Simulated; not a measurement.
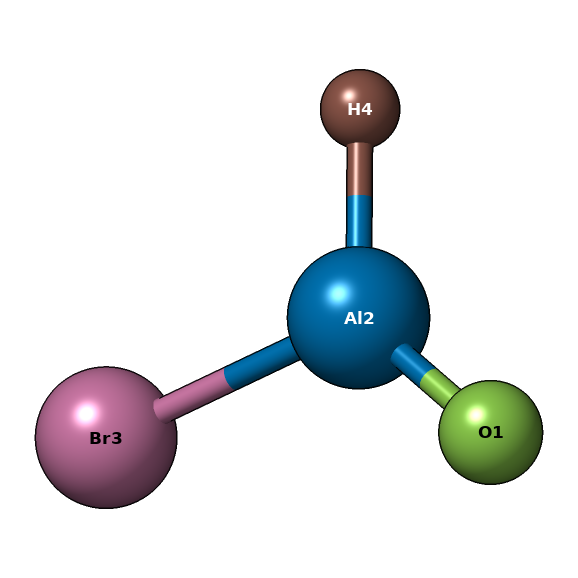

The species has charge −1 and is a spin singlet. The geometry was computed by an optimisation with PBE0-D4/def2-TZVPD. No frequency run is at hand to confirm it as a minimum.

Give the bond lengths.

| bond | length (Å) |
| --- | --- |
| O1–Al2 | 1.625 |
| Al2–Br3 | 2.381 |
| Al2–H4 | 1.607 |

Time and hardware: the PBE0-D4/def2-TZVPD relaxation behind this (4 atoms in its input) needed 16 s of wall time on 2 threads of Intel Xeon Platinum 8488C. The host was shared, and the program was a development build.
